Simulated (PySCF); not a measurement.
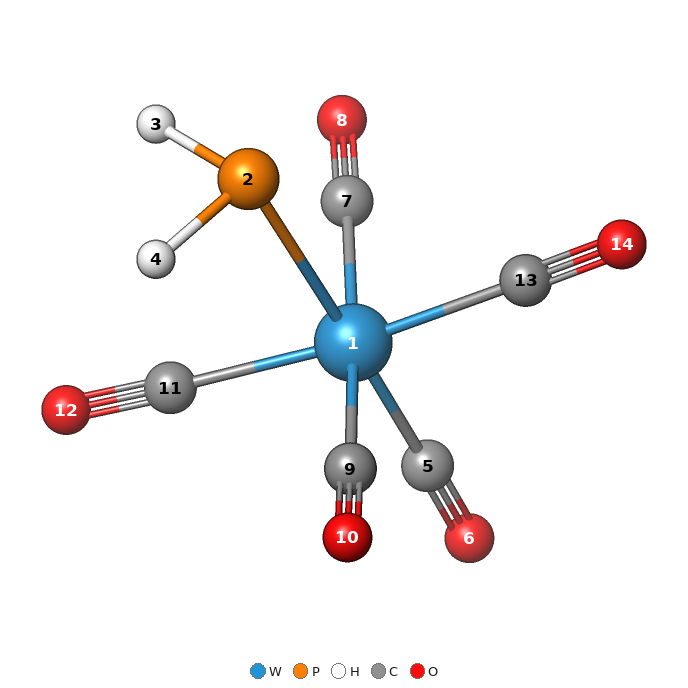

The atoms are numbered. The species has charge −1 and is a spin singlet. The geometry was computed by an optimisation with PBE0-D3(BJ)/def2-SVP. No frequency run is at hand to confirm it as a minimum.

Estimate the angles W1–P2–H4, W1–C5–O6, W1–C7–O8, W1–C9–O10, W1–C11–O12, P2–W1–C7, P2–W1–C11, C5–W1–C7, C5–W1–C11, C5–W1–C13, C7–W1–C11, C7–W1–C13.

```json
{"angle": "W1–P2–H4", "degrees": "99.6"}
{"angle": "W1–C5–O6", "degrees": "179.1"}
{"angle": "W1–C7–O8", "degrees": "178.2"}
{"angle": "W1–C9–O10", "degrees": "178.3"}
{"angle": "W1–C11–O12", "degrees": "177.4"}
{"angle": "P2–W1–C7", "degrees": "86.6"}
{"angle": "P2–W1–C11", "degrees": "83.8"}
{"angle": "C5–W1–C7", "degrees": "93.5"}
{"angle": "C5–W1–C11", "degrees": "95.0"}
{"angle": "C5–W1–C13", "degrees": "93.0"}
{"angle": "C7–W1–C11", "degrees": "89.9"}
{"angle": "C7–W1–C13", "degrees": "90.0"}
```

Run time: the PBE0-D3(BJ)/def2-SVP geometry optimisation behind this (14 atoms in its input) took 2 min on one thread of AMD EPYC 9R45, with a peak memory of 1.2 GiB. The host was shared with other jobs, which can slow a run.
